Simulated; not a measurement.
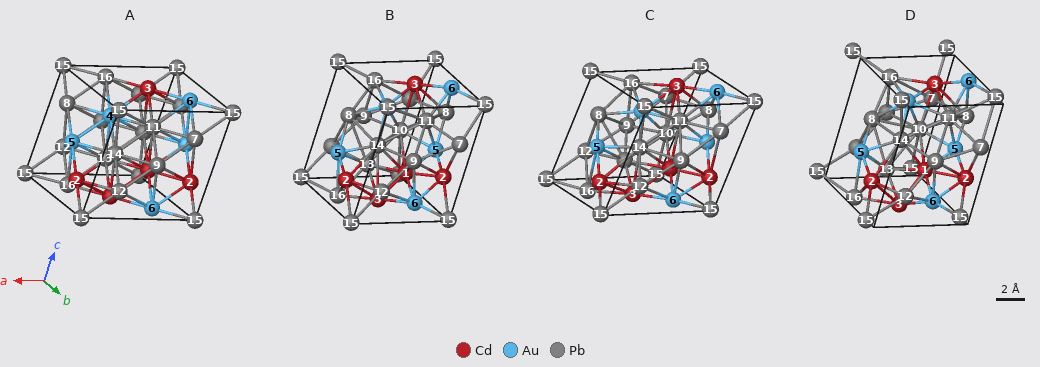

4 geometries from one relaxation of a crystal of Cd$_{3}$Pb$_{10}$Au$_{3}$ (a generated structure, set up in P1) (coarse preliminary run), in shuffled order. A ball-and-stick model of the cell of the calculation, seen from a free direction.

Case: elements placed on the fcc lattice at random.

Method: DFT PBE, scalar-relativistic, plane waves, PAW. Settings: plane-wave cutoff 420 eV; k-point mesh 2 × 2 × 2; occupations gaussian; smearing width 0.1 eV; mesh shifted by (0.5, 0.5, 0.5); no spin polarisation; cell and atoms relaxed; force threshold 0.04 eV/Å; at most 50 steps.

Q: Put them in the order of the run, from the start to the converged end.

A: A, C, B, D. They are steps 0, 5, 11, 23, at +134 meV per atom, +56.3 meV per atom, +16.4 meV per atom relative to the last. The atom that moves furthest relative to the cell is Pb8 (1.67 Å roughly along [−1 1 −1]). By element the largest moves are Pb 1.67 Å, Au 1.12 Å, Cd 0.55 Å. Cell: a 8.314 → 6.887 Å (−17.2 %), b 8.314 → 9.125 Å (+9.8 %), c 8.314 → 9.150 Å (+10.1 %), α 109.5° → 114.0°, β 109.5° → 109.9°, γ 109.5° → 101.2°. Volume +3.0 %. Some distances before and after: Pb8–Pb15 3.369 → 6.095 Å, Pb8–Pb14 5.936 → 3.519 Å, Pb8–Pb14 (another image) 3.385 → 5.798 Å, Pb8–Pb10 5.913 → 3.602 Å. Bond angles that change, for instance: Pb10–Pb7–Pb14 89.8° → 155.2°, Cd1–Pb14–Pb7 179.5° → 114.1°, Pb8–Pb7–Pb14 59.9° → 115.9°. The space group stays P1 (No. 1). Over 20 accepted moves (23 points after the start) the energy falls by 134 meV per atom. The largest force component goes from 0.62 to 0.011 eV/Å. Pressure: 0.25 GPa at the start and −0.03 GPa at the end. The line search rejected the trial step at point 18 of the run. The SCF was repeated twice at an unchanged geometry on a basis and grid sized afresh for the cell, which shifted the energy by 1.7 meV per atom at most.

Limits of the set-up: the k-point mesh is coarse for a cell with partly filled bands.

Cost: the PBE cell relaxation behind this (16 atoms in its input) took 2.8 min (wall time) on 4 threads of Intel Xeon 6975P-C (Granite Rapids), with a peak memory of 1.7 GiB. The command was `dft run input.yaml --threads 4 --pin off --max-ram 9216MiB --backend cpu --events-out ev --progress --plain --runs-dir out`. The host was shared, so the time is rough. The program was a development build.
